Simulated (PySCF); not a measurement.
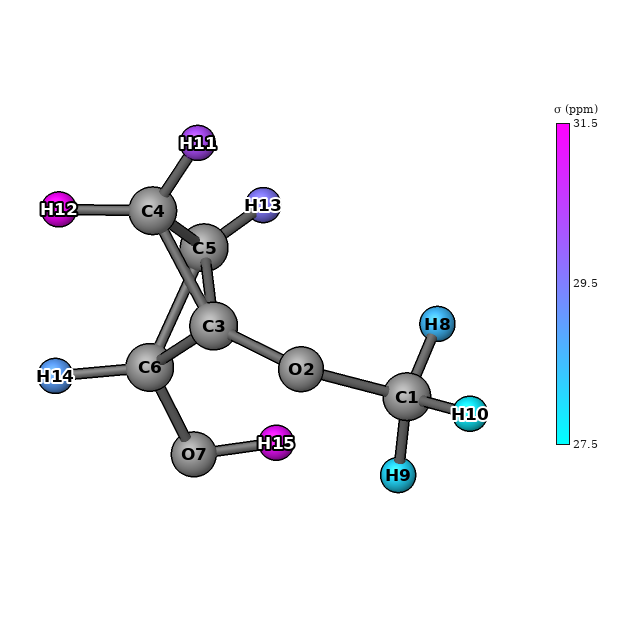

Atoms are coloured by their isotropic NMR shieldings (H only, the others grey). Geometry: an image of a reaction path computed with GFN2-xTB, not a minimum. Method: GIAO PBE0/pcSseg-1 NMR shielding, non-relativistic, gas phase (PySCF 2.14.0).

Which H atom is the most shielded (lowest chemical shift)?

Answer. H12 (31.41 ppm).

Which H atom is the least shielded (highest chemical shift)?

Answer. H10 (27.77 ppm).

How wide is the range of H shifts?

Answer. 3.64 ppm.

Give the isotropic NMR shieldings of the H atoms atom by atom.

```json
{"atom": "H8", "σ (ppm)": "28.54"}
{"atom": "H9", "σ (ppm)": "28.08"}
{"atom": "H10", "σ (ppm)": "27.77"}
{"atom": "H11", "σ (ppm)": "30.27"}
{"atom": "H12", "σ (ppm)": "31.41"}
{"atom": "H13", "σ (ppm)": "29.57"}
{"atom": "H14", "σ (ppm)": "28.96"}
{"atom": "H15", "σ (ppm)": "31.23"}
```

Time and hardware: the PBE0/pcSseg-1 NMR shielding run behind this (15 atoms in its input) needed 15 s of wall time on one thread of Intel Xeon Platinum 8488C, with a peak memory of 0.8 GiB. The host was shared, so the time is rough.
